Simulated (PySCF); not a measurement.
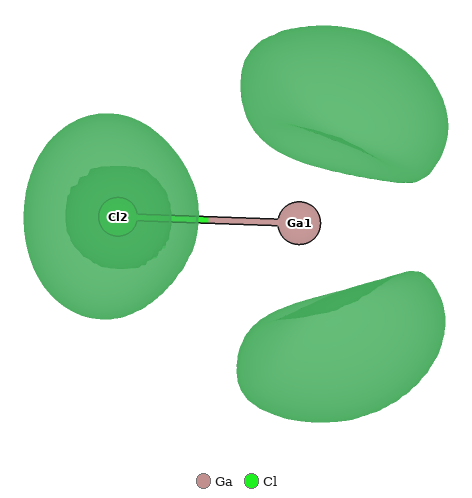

*GaCl (charge −1, doublet). Isosurface of the electron localisation function at 0.75 (green), seen from one side. Core shells and regions of very low density are left out.*

Theory: PBE0/def2-TZVPPD, non-relativistic Hamiltonian with scalar-relativistic core potentials where named, at a bond length of 2.413 Å in PySCF 2.14.0.

Where are the electrons localised?

Answer. The surface consists of two lobes on Ga, pointing away from the bonds (non-bonding electrons) and one region wrapped around Cl (its valence shell).

Values along some short contacts:
Ga–Cl (2.41 Å): the ELF peaks at about 0.85 in the valence shell of Cl, 0.8 Å from its nucleus, and is about 0.50 at the midpoint.
